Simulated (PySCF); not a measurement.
# C3H10AsNSi: NMR shifts, electronic excitations and K edges in gas and solvents

Aim: compute the NMR shifts, electronic excitations and K edges of C3H10AsNSi (`C=CC[Si@@H](N)[AsH2]`), and see what a dielectric continuum does where one was used.

Computed with PySCF 2.14.0, with density-fitted response routines of our own, on a single molecule, in the gas phase or a continuum. Atoms are numbered from 0 throughout.

## 1. The molecule as given

16 atoms, charge 0, multiplicity 1; geometry from: GFN2-xTB.

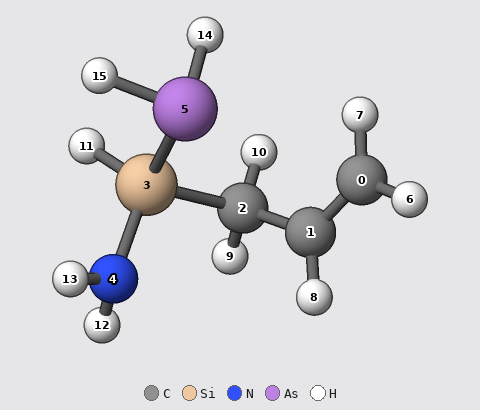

The starting geometry (carbon grey, silicon light orange, nitrogen blue, arsenic purple, hydrogen white), atoms numbered; sticks join atoms by distance.

## 2. Geometry optimisation at PBE0-D3(BJ)/def2-SVP

What the job is given:

```
{"job": {"xc": "PBE0", "basis": "def2-SVP", "d3": "d3bj", "grid": 1, "kind": "geom"}, "charge": 0, "multiplicity": 1}
C      0.741133     2.195003     0.373934
C      1.309267     1.015857     0.168374
C      0.951308     0.105035    -0.942905
Si    -0.503230    -1.017018    -0.383640
N      0.160604    -2.095812     0.795356
As    -2.054458     0.281514     0.760825
H      1.005888     2.821208     1.208701
H      0.020823     2.601671    -0.322407
H      2.041573     0.639489     0.870909
H      1.805893    -0.497892    -1.241283
H      0.618123     0.676144    -1.809177
H     -0.974623    -1.711993    -1.610778
H      0.962915    -2.656617     0.556047
H     -0.477874    -2.641649     1.352764
H     -2.455748     1.003451    -0.491256
H     -3.159192    -0.709447     0.505574
```

Log:

```text
step   0  E = -2699.38025708  max force = 0.022761
step   1  E = -2699.38493106  max force = 0.004069
step   2  E = -2699.38527859  max force = 0.001177
step   3  E = -2699.38542441  max force = 0.001188
step   4  E = -2699.38556669  max force = 0.002192
step   5  E = -2699.38563077  max force = 0.002010
step   6  E = -2699.38568003  max force = 0.001098
step   7  E = -2699.38572422  max force = 0.000419
step   8  E = -2699.38573900  max force = 0.000474
step   9  E = -2699.38575631  max force = 0.000536
step  10  E = -2699.38577295  max force = 0.000667
step  11  E = -2699.38577988  max force = 0.001108
step  12  E = -2699.38579803  max force = 0.001001
step  13  E = -2699.38583349  max force = 0.000554
step  14  E = -2699.38585619  max force = 0.000406
step  15  E = -2699.38589668  max force = 0.000495
step  16  E = -2699.38593527  max force = 0.000622
step  17  E = -2699.38592155  max force = 0.000666
step  18  E = -2699.38592883  max force = 0.000478
step  19  E = -2699.38595726  max force = 0.000655
step  20  E = -2699.38601848  max force = 0.001132
step  21  E = -2699.38615705  max force = 0.001369
step  22  E = -2699.38627884  max force = 0.002521
step  23  E = -2699.38619917  max force = 0.001245
step  24  E = -2699.38638209  max force = 0.000794
step  25  E = -2699.38648575  max force = 0.000941
step  26  E = -2699.38653691  max force = 0.000557
step  27  E = -2699.38658346  max force = 0.000603
step  28  E = -2699.38662770  max force = 0.000715
step  29  E = -2699.38665738  max force = 0.000823
step  30  E = -2699.38669363  max force = 0.000842
step  31  E = -2699.38672525  max force = 0.000892
step  32  E = -2699.38676365  max force = 0.001004
step  33  E = -2699.38679423  max force = 0.000613
step  34  E = -2699.38680502  max force = 0.000261
optimisation converged
```

Run time: 7.2 min. Hardware: 1 thread, shared host.

Step by step: (not every step is listed)

| step | energy from step 0 (eV) | largest force component (eV/Å) |
| --- | --- | --- |
| 0 | 0.0000 | 1.1704 |
| 1 | -0.1272 | 0.2092 |
| 2 | -0.1366 | 0.0605 |
| 3 | -0.1406 | 0.0611 |
| 4 | -0.1445 | 0.1127 |
| 5 | -0.1462 | 0.1034 |
| 6 | -0.1476 | 0.0565 |
| 7 | -0.1488 | 0.0215 |
| 8 | -0.1492 | 0.0244 |
| 10 | -0.1501 | 0.0343 |
| 12 | -0.1508 | 0.0515 |
| 14 | -0.1524 | 0.0209 |
| 16 | -0.1545 | 0.0320 |
| 18 | -0.1543 | 0.0246 |
| 20 | -0.1568 | 0.0582 |
| 22 | -0.1639 | 0.1296 |
| 24 | -0.1667 | 0.0408 |
| 26 | -0.1709 | 0.0286 |
| 28 | -0.1734 | 0.0368 |
| 29 | -0.1742 | 0.0423 |
| 30 | -0.1751 | 0.0433 |
| 31 | -0.1760 | 0.0459 |
| 32 | -0.1771 | 0.0516 |
| 33 | -0.1779 | 0.0315 |
| 34 | -0.1782 | 0.0134 |

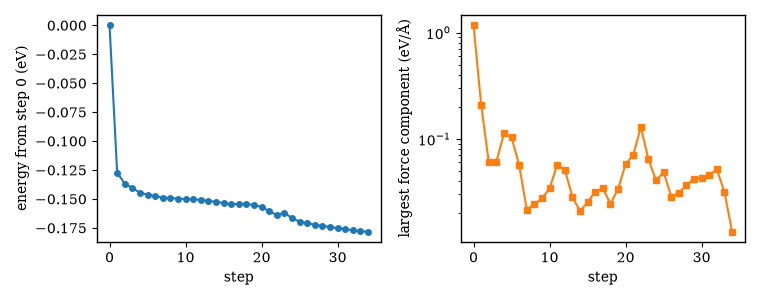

Energy and force, step by step.

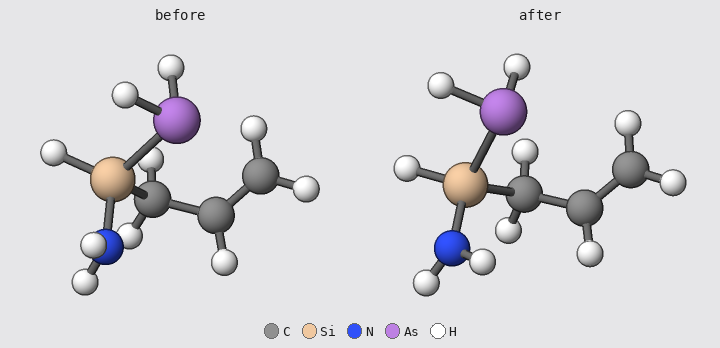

Before and after, at one scale.

Close pairs (by a distance rule), those that changed most:

| bond | before (Å) | after (Å) | change (Å) |
| --- | --- | --- | --- |
| Si3–As5 | 2.324 | 2.370 | +0.046 |
| As5–H14 | 1.500 | 1.525 | +0.025 |
| As5–H15 | 1.506 | 1.526 | +0.020 |
| C2–Si3 | 1.920 | 1.903 | -0.017 |
| C2–H9 | 1.088 | 1.105 | +0.017 |
| C0–H6 | 1.077 | 1.093 | +0.016 |
| C1–H8 | 1.082 | 1.098 | +0.016 |
| C0–H7 | 1.081 | 1.095 | +0.014 |

The final coordinates are the input of the step that follows.

| at the end point | value |
| --- | --- |
| point group (found at 0.08 Å tolerance) | C1 |
| rotational constants (GHz, main isotopes) | 1.975, 1.340, 0.928 |
| dipole moment (D) | 1.80 |

## 3. NMR shieldings: PBE0/pcSseg-1 in benzene

What the job is given:

```
{"job": {"kind": "nmr", "xc": "PBE0", "basis": "pcSseg-1", "solvent": "benzene", "pop": true}, "charge": 0, "multiplicity": 1}
C      0.492805     2.314534     0.735372
C      1.064261     1.135148     0.472169
C      0.918571     0.359017    -0.790622
Si    -0.260286    -1.116345    -0.557099
N      0.247702    -2.309636     0.587639
As    -2.284788    -0.245271     0.314555
H      0.604694     2.797000     1.709373
H     -0.105067     2.840700    -0.016268
H      1.649590     0.651473     1.265280
H      1.889161    -0.047868    -1.126254
H      0.520217     0.985592    -1.606725
H     -0.396464    -1.806024    -1.878429
H      0.954166    -3.000343     0.364223
H      0.200696    -2.124125     1.582427
H     -2.372626     0.824014    -0.769681
H     -3.126718    -1.230909    -0.489887
```

Level: GIAO PBE0/pcSseg-1 NMR shielding, non-relativistic, IEF-PCM benzene.

Log:

```text
coarse grid: 59128 points
cycle   1  E = -2699.5331540825  dE = -4.874e-01  |g| = 8.140e-01  |ddm| = 3.602e+00
cycle   2  E = -2699.5121394458  dE =  2.101e-02  |g| = 7.325e-01  |ddm| = 8.874e-01
cycle   3  E = -2699.5975828937  dE = -8.544e-02  |g| = 1.516e-01  |ddm| = 6.113e-01
cycle   4  E = -2699.6021854624  dE = -4.603e-03  |g| = 4.080e-02  |ddm| = 1.387e-01
cycle   5  E = -2699.6024819762  dE = -2.965e-04  |g| = 8.073e-03  |ddm| = 3.574e-02
cycle   6  E = -2699.6024992789  dE = -1.730e-05  |g| = 1.582e-03  |ddm| = 1.031e-02
cycle   7  E = -2699.6024997187  dE = -4.397e-07  |g| = 9.526e-04  |ddm| = 2.273e-03
final grid: 123336 points
cycle   8  E = -2699.6024729037  dE =  3.717e-07  |g| = 1.636e-03  |ddm| = 2.784e-03
cycle   9  E = -2699.6024715432  dE =  1.360e-06  |g| = 2.807e-03  |ddm| = 3.430e-03
cycle  10  E = -2699.6024736075  dE = -2.064e-06  |g| = 9.527e-05  |ddm| = 2.157e-03
cycle  11  E = -2699.6024736097  dE = -2.291e-09  |g| = 7.358e-06  |ddm| = 9.172e-05
cycle  12  E = -2699.6024736098  dE = -1.455e-11  |g| = 3.958e-06  |ddm| = 1.339e-05
converged SCF energy = -2699.6024736098

GIAO shielding tensors (ppm)
atom      isotropic    diamagn.    paramagn.     s11        s22        s33       span
  0 C       62.908     255.118    -192.209    -49.820     83.368    155.177    204.997
  1 C       40.930     258.360    -217.430    -83.945     42.480    164.256    248.201
  2 C      150.337     255.637    -105.301    136.723    154.554    159.733     23.010
  3 Si     355.635     879.385    -523.750    306.200    358.113    402.593     96.394
  4 N      250.836     318.755     -67.919    214.818    253.840    283.850     69.032
  5 As    1942.235    2879.659    -937.424   1791.053   1936.392   2099.260    308.206
  6 H       26.024      29.530      -3.506     22.720     25.412     29.940      7.221
  7 H       26.093      31.738      -5.645     21.829     25.835     30.615      8.786
  8 H       25.177      32.477      -7.301     22.389     25.094     28.046      5.657
  9 H       29.220      31.078      -1.859     25.661     27.284     34.714      9.053
 10 H       29.865      32.801      -2.936     27.482     27.898     34.216      6.735
 11 H       25.888      29.043      -3.155     23.100     23.642     30.924      7.823
 12 H       30.714      29.773       0.941     22.987     25.439     43.716     20.729
 13 H       30.741      31.802      -1.061     23.190     28.465     40.567     17.377
 14 H       29.696      30.779      -1.083     21.978     25.551     41.559     19.582
 15 H       29.350      28.886       0.463     22.250     23.901     41.898     19.648
```

Wall time 29 s (1 thread, shared host).

The references, computed at this level on geometries of the same kind, shield at (ppm): ¹H TMS 31.25, ¹³C TMS 184.9, ²⁹Si TMS 351.9, ¹⁵N NH3 267.0, ⁷⁵As AsH3 1913. Their shielding less the atom's gives the shift. The references are single molecules in the same continuum, so shifts against H2O, NH3, PH3, H3PO4 or CFCl3 are not on the usual liquid scales and can be off by tens of ppm. Shifts against hydride references such as AlH4− lie on their own scale. Atoms listed in one row are averaged.

| atoms | environment | σ (ppm) | δ (ppm) |
| --- | --- | --- | --- |
| C1 | alkene CH | 40.9 | 143.9 |
| C0 | terminal =CH2 carbon | 62.9 | 122.0 |
| C2 | allylic sp3 CH2 bonded to Si | 150.3 | 34.5 |
| H8 | hydrogen on an alkene CH | 25.18 | 6.08 |
| H11 | hydrogen on a silicon bonded to C, As, N | 25.89 | 5.37 |
| H6 | hydrogen on a terminal =CH2 carbon | 26.02 | 5.23 |
| H7 | hydrogen on a terminal =CH2 carbon | 26.09 | 5.16 |
| H9 | hydrogen on an allylic sp3 CH2 bonded to Si | 29.22 | 2.04 |
| H14, H15 | hydrogen on an arsenic bonded to Si | 29.52 | 1.73 |
| H10 | hydrogen on an allylic sp3 CH2 bonded to Si | 29.87 | 1.39 |
| H12, H13 | hydrogen on a nitrogen bonded to Si | 30.73 | 0.53 |
| Si3 | silicon bonded to C, As, N, H | 355.6 | -3.7 |
| N4 | nitrogen bonded to Si, 2 H | 250.8 | 16.2 |
| As5 | arsenic bonded to Si, 2 H | 1942 | -29 |

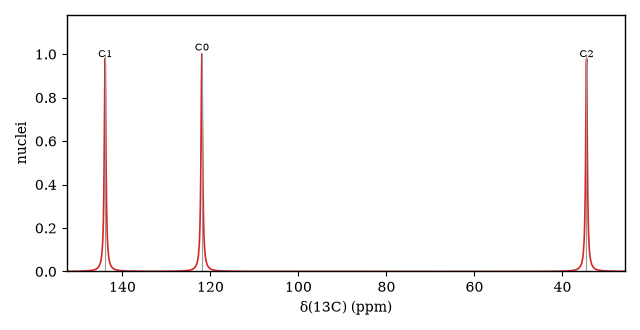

¹³C lines at the computed shifts, without couplings. Lines are broadened to a width of 0.44 ppm (Lorentzian).

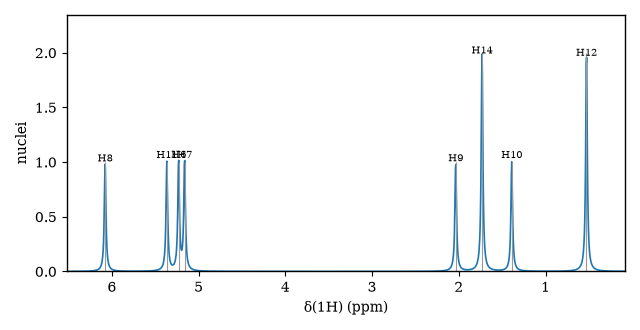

¹H lines at the computed shifts, without couplings. Lines are broadened to a width of 0.02 ppm (Lorentzian).

Charges from the same density, by scheme (e):

| atoms | Mulliken | IAO | Hirshfeld | ESP fit |
| --- | --- | --- | --- | --- |
| C0 | -0.19 | -0.34 | -0.12 | -0.60 |
| C1 | -0.26 | -0.13 | -0.04 | 0.06 |
| C2 | -0.49 | -0.56 | -0.17 | -0.58 |
| Si3 | 0.84 | 0.86 | 0.33 | 0.72 |
| N4 | -0.66 | -0.84 | -0.32 | -0.99 |
| As5 | -0.39 | -0.09 | 0.01 | -0.25 |

ESP fit charges:

C0 -0.60; C1 0.06; C2 -0.58; Si3 0.72; N4 -0.99; As5 -0.25; H6 0.21; H7 0.25; H8 0.12; H9 0.19; H10 0.17; H11 -0.16; H12 0.39; H13 0.38; H14 0.05; H15 0.05

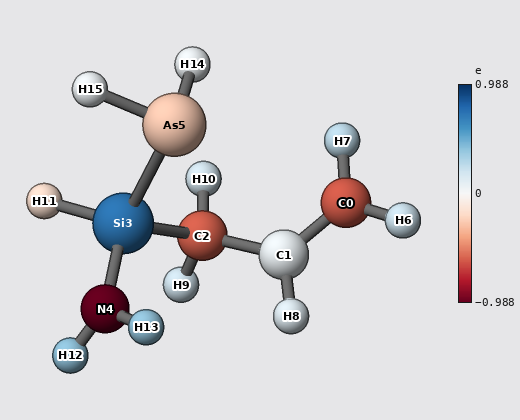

ESP fit charges, as colours on the atoms.

Mayer bond orders: C0–C1 1.96, C1–C2 1.04, C2–Si3 0.84, Si3–N4 1.06, Si3–As5 0.92.

## 4. Shielding tensors: PBE0/pcSseg-1 in chloroform

Same as in step 3 but for these lines:

```diff
@@ -1,2 +1,2 @@
-{"job": {"kind": "nmr", "xc": "PBE0", "basis": "pcSseg-1", "solvent": "benzene", "pop": true}, "charge": 0, "multiplicity": 1}
+{"job": {"kind": "nmr", "xc": "PBE0", "basis": "pcSseg-1", "solvent": "chloroform", "pop": false}, "charge": 0, "multiplicity": 1}
 C      0.492805     2.314534     0.735372
```

Method: GIAO PBE0/pcSseg-1 NMR shielding, non-relativistic, IEF-PCM chloroform.

Log:

```text
coarse grid: 59128 points
cycle   1  E = -2699.5359250383  dE = -4.900e-01  |g| = 8.125e-01  |ddm| = 3.602e+00
cycle   2  E = -2699.5155733051  dE =  2.035e-02  |g| = 7.297e-01  |ddm| = 8.786e-01
cycle   3  E = -2699.5996663877  dE = -8.409e-02  |g| = 1.501e-01  |ddm| = 6.038e-01
cycle   4  E = -2699.6041499719  dE = -4.484e-03  |g| = 4.036e-02  |ddm| = 1.365e-01
cycle   5  E = -2699.6044424587  dE = -2.925e-04  |g| = 7.785e-03  |ddm| = 3.492e-02
cycle   6  E = -2699.6044584534  dE = -1.599e-05  |g| = 1.536e-03  |ddm| = 9.958e-03
cycle   7  E = -2699.6044588779  dE = -4.245e-07  |g| = 9.190e-04  |ddm| = 2.181e-03
final grid: 123336 points
cycle   8  E = -2699.6044320345  dE =  3.018e-07  |g| = 1.536e-03  |ddm| = 2.649e-03
cycle   9  E = -2699.6044309385  dE =  1.096e-06  |g| = 2.566e-03  |ddm| = 3.075e-03
cycle  10  E = -2699.6044326494  dE = -1.711e-06  |g| = 9.475e-05  |ddm| = 1.915e-03
cycle  11  E = -2699.6044326517  dE = -2.305e-09  |g| = 7.292e-06  |ddm| = 8.779e-05
cycle  12  E = -2699.6044326517  dE = -5.457e-12  |g| = 3.850e-06  |ddm| = 1.256e-05
converged SCF energy = -2699.6044326517

GIAO shielding tensors (ppm)
atom      isotropic    diamagn.    paramagn.     s11        s22        s33       span
  0 C       63.317     255.314    -191.997    -49.204     83.622    155.533    204.736
  1 C       40.159     258.399    -218.240    -84.989     40.861    164.604    249.594
  2 C      150.449     255.726    -105.277    136.591    154.841    159.914     23.324
  3 Si     355.480     879.376    -523.897    305.912    358.279    402.248     96.336
  4 N      251.072     318.920     -67.849    215.285    254.033    283.897     68.612
  5 As    1945.187    2879.882    -934.694   1792.960   1940.203   2102.399    309.439
  6 H       26.008      29.556      -3.548     22.715     25.394     29.915      7.200
  7 H       26.073      31.744      -5.671     21.837     25.807     30.575      8.738
  8 H       25.108      32.446      -7.339     22.327     25.022     27.974      5.647
  9 H       29.166      31.028      -1.862     25.603     27.209     34.687      9.084
 10 H       29.819      32.764      -2.945     27.436     27.836     34.184      6.748
 11 H       25.907      29.076      -3.169     23.128     23.652     30.943      7.815
 12 H       30.575      29.667       0.909     22.845     25.220     43.661     20.816
 13 H       30.625      31.737      -1.112     23.067     28.286     40.522     17.455
 14 H       29.638      30.774      -1.136     21.906     25.459     41.549     19.643
 15 H       29.331      28.887       0.443     22.227     23.860     41.905     19.678
```

Run time: 26 s. Hardware: 1 thread, shared host.

Key values: δ C1 145.0, C0 121.8, C2 34.7, Si3 -3.6, H8 6.14, H11 5.34 ppm.

## 5. Excited states and response: CAM-B3LYP/def2-SVPD

Same as in step 4 but for these lines:

```diff
@@ -1,2 +1,2 @@
-{"job": {"kind": "nmr", "xc": "PBE0", "basis": "pcSseg-1", "solvent": "chloroform", "pop": false}, "charge": 0, "multiplicity": 1}
+{"job": {"kind": "uv", "xc": "CAM-B3LYP", "basis": "def2-SVPD", "dynamic": true, "nstates": 6, "ntriplets": 0}, "charge": 0, "multiplicity": 1}
 C      0.492805     2.314534     0.735372
```

Level: TDDFT CAM-B3LYP/def2-SVPD, vertical, gas phase, core orbitals frozen in the response.

Log:

```text
coarse grid: 59128 points
cycle   1  E = -2699.9649564863  dE = -3.552e-01  |g| = 4.709e-01  |ddm| = 5.736e+00
cycle   2  E = -2699.9737483210  dE = -8.792e-03  |g| = 4.522e-01  |ddm| = 1.331e+00
cycle   3  E = -2700.0169278960  dE = -4.318e-02  |g| = 5.982e-02  |ddm| = 5.937e-01
cycle   4  E = -2700.0176837509  dE = -7.559e-04  |g| = 2.392e-02  |ddm| = 1.167e-01
cycle   5  E = -2700.0178233946  dE = -1.396e-04  |g| = 4.619e-03  |ddm| = 4.144e-02
cycle   6  E = -2700.0178302653  dE = -6.871e-06  |g| = 1.185e-03  |ddm| = 1.237e-02
final grid: 123336 points
cycle   7  E = -2700.0177692640  dE = -1.483e-07  |g| = 1.210e-03  |ddm| = 8.694e-03
cycle   8  E = -2700.0177690538  dE =  2.102e-07  |g| = 1.554e-03  |ddm| = 3.809e-03
cycle   9  E = -2700.0177696810  dE = -6.272e-07  |g| = 9.499e-05  |ddm| = 2.088e-03
cycle  10  E = -2700.0177696838  dE = -2.789e-09  |g| = 2.888e-05  |ddm| = 2.050e-04
cycle  11  E = -2700.0177696842  dE = -4.225e-10  |g| = 1.128e-05  |ddm| = 1.107e-04
converged SCF energy = -2700.0177696842

Static polarisability (au): isotropic 105.186, principal 90.494 107.743 117.322

Singlet excitations
state   eV       nm        f      main configurations
  1   5.8895    210.5   0.01385   H->L 0.84
  2   6.3149    196.3   0.00399   H->L+3 0.65, H-1->L+3 0.13
  3   6.3722    194.6   0.05456   H->L+1 0.71, H-1->L 0.13
  4   6.5341    189.7   0.08408   H-1->L 0.27, H->L+2 0.18, H-2->L 0.17
  5   6.8286    181.6   0.18391   H-1->L 0.35, H->L+2 0.22, H-2->L 0.14
  6   6.9281    179.0   0.18579   H->L+4 0.37, H->L+2 0.32, H-2->L 0.11
```

Wall time 64 s (1 thread, shared host).

Frontier orbitals and where they lie:

| orbital | eV | atoms |
| --- | --- | --- |
| HOMO−3 | -10.13 | As5 40 %, Si3 16 %, N4 14 % |
| HOMO−2 | -9.16 | N4 42 %, C1 15 %, C0 13 % |
| HOMO−1 | -8.64 | As5 38 %, Si3 14 %, C0 10 % |
| HOMO | -7.99 | As5 27 %, C0 14 %, C2 13 % |
| LUMO | 0.74 | Si3 22 %, As5 11 %, C0 10 % |
| LUMO+1 | 1.29 | As5 22 %, C1 17 %, C0 16 % |
| LUMO+2 | 1.57 | As5 21 %, Si3 14 %, C0 11 % |

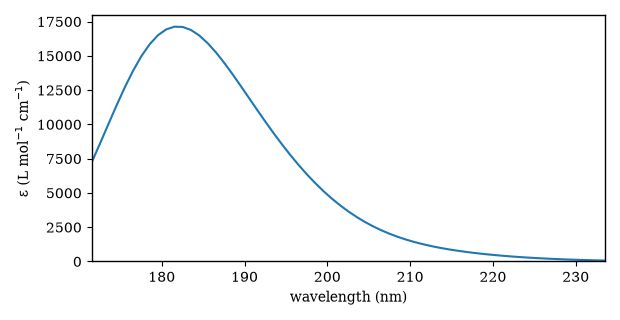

Absorption spectrum: each of the 6 states is a Gaussian band of 0.4 eV half-width at 1/e. Beyond the last state computed it falls off for lack of states.

Further results of this job:

| property | computed |
| --- | --- |
| dipole moment (D) | 1.68 |
| polarisability (Å³) | 15.59 |
| HOMO–LUMO gap (eV) | 8.73 |
| −ε(HOMO) (eV) | 7.99 |
| C6 with itself (au) | 3865 |

## 6. TDDFT and polarisability: CAM-B3LYP/def2-SVPD in benzene

Same as in step 5 but for these lines:

```diff
@@ -1,2 +1,2 @@
-{"job": {"kind": "uv", "xc": "CAM-B3LYP", "basis": "def2-SVPD", "dynamic": true, "nstates": 6, "ntriplets": 0}, "charge": 0, "multiplicity": 1}
+{"job": {"kind": "uv", "xc": "CAM-B3LYP", "basis": "def2-SVPD", "solvent": "benzene", "nstates": 6, "ntriplets": 0}, "charge": 0, "multiplicity": 1}
 C      0.492805     2.314534     0.735372
```

With the program's defaults for keys left out, this is: TDDFT CAM-B3LYP/def2-SVPD, vertical, IEF-PCM benzene (non-equilibrium linear response), core orbitals frozen in the response.

Log:

```text
coarse grid: 59128 points
cycle   1  E = -2699.9695737774  dE = -3.593e-01  |g| = 4.658e-01  |ddm| = 5.739e+00
cycle   2  E = -2699.9786823042  dE = -9.109e-03  |g| = 4.449e-01  |ddm| = 1.407e+00
cycle   3  E = -2700.0199068345  dE = -4.122e-02  |g| = 5.873e-02  |ddm| = 6.063e-01
cycle   4  E = -2700.0206471588  dE = -7.403e-04  |g| = 2.316e-02  |ddm| = 1.240e-01
cycle   5  E = -2700.0207805594  dE = -1.334e-04  |g| = 4.320e-03  |ddm| = 4.147e-02
cycle   6  E = -2700.0207868900  dE = -6.331e-06  |g| = 1.059e-03  |ddm| = 1.270e-02
final grid: 123336 points
cycle   7  E = -2700.0207257124  dE = -2.217e-07  |g| = 1.001e-03  |ddm| = 8.573e-03
cycle   8  E = -2700.0207256211  dE =  9.133e-08  |g| = 1.231e-03  |ddm| = 3.305e-03
cycle   9  E = -2700.0207260068  dE = -3.857e-07  |g| = 7.901e-05  |ddm| = 1.678e-03
cycle  10  E = -2700.0207260090  dE = -2.258e-09  |g| = 3.320e-05  |ddm| = 2.188e-04
cycle  11  E = -2700.0207260096  dE = -5.070e-10  |g| = 9.984e-06  |ddm| = 1.231e-04
converged SCF energy = -2700.0207260096

Static polarisability (au): isotropic 123.096, principal 105.975 124.709 138.603

Singlet excitations
state   eV       nm        f      main configurations
  1   5.8841    210.7   0.03178   H->L 0.85
  2   6.2908    197.1   0.01669   H->L+3 0.62, H-1->L+3 0.15
  3   6.3233    196.1   0.09549   H->L+1 0.78
  4   6.5388    189.6   0.10282   H-1->L 0.30, H-2->L 0.20, H->L+2 0.20
  5   6.7372    184.0   0.54192   H->L+2 0.44, H-1->L 0.28
  6   6.9068    179.5   0.11676   H-2->L 0.22, H->L+4 0.19, H->L+2 0.12
```

Run time: 51 s. Hardware: 1 thread, shared host.

This run: HOMO -7.93 eV, LUMO 0.85 eV; lowest singlet 5.88 eV.

(Part 1 of 2 ends here.)
